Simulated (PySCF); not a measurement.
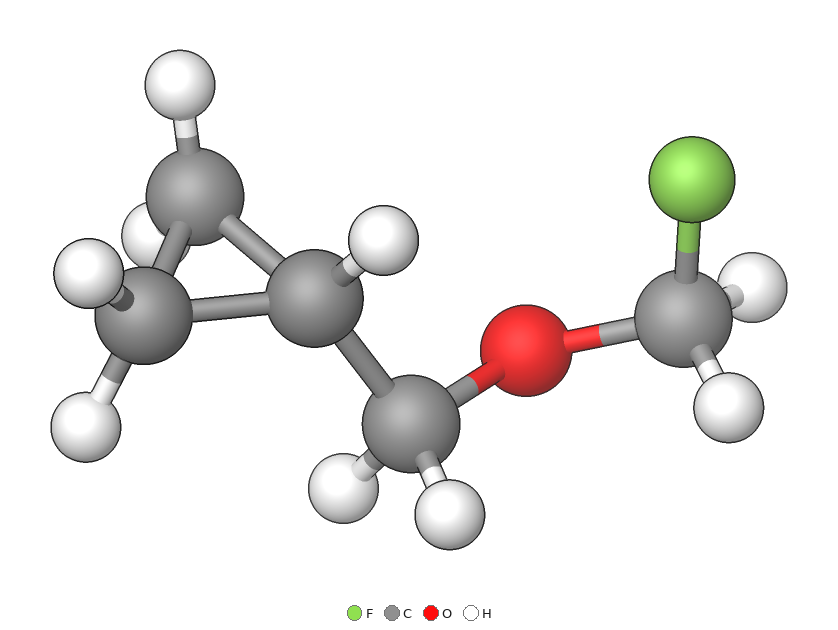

Geometry: a frame of a GFN2-xTB molecular-dynamics simulation, not a minimum. Properties computed with PBE0/pcSseg-1, gas phase (PySCF 2.14.0).

Q: What is the HOMO–LUMO gap?

A: 9.68 eV.

Q: What is the HOMO energy (Kohn–Sham orbital)?

A: −8.02 eV.

Q: Give the dipole moment at this level.

A: 1.98 D.

Run time: the PBE0/pcSseg-1 NMR shielding run behind this (16 atoms in its input) took 48 s (wall time) on one thread (processor not recorded).
